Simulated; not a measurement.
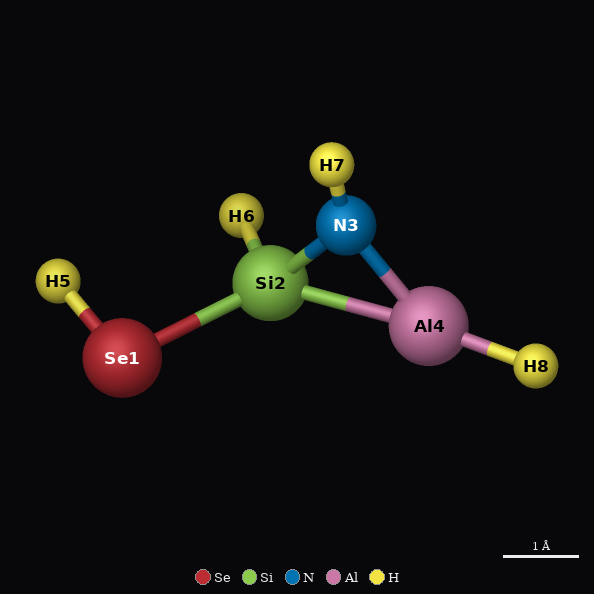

Orthographic view with a scale bar. The computed structure is the end point of a PBE-D4/def2-SVP optimisation. No frequency run is at hand to confirm it as a minimum.

Reconstruct the coordinates (Å) as seen: x to the right, y up, z towards the viewer, origin at the mean of the atomic positions.

```xyz
8
AlH4NSeSi
Se  -2.26  -1.07   0.07
Si  -0.29  -0.08  -0.59
N    0.72   0.69   0.68
Al   1.83  -0.65   0.20
H   -3.12  -0.05  -0.58
H   -0.67   0.83  -1.73
H    0.53   1.51   1.28
H    3.26  -1.18   0.66
```

The run behind this (8 atoms in its input) took 23 s of wall time on 4 threads of Arm Neoverse V2. The host was shared, so the time is rough. The program was a development build.
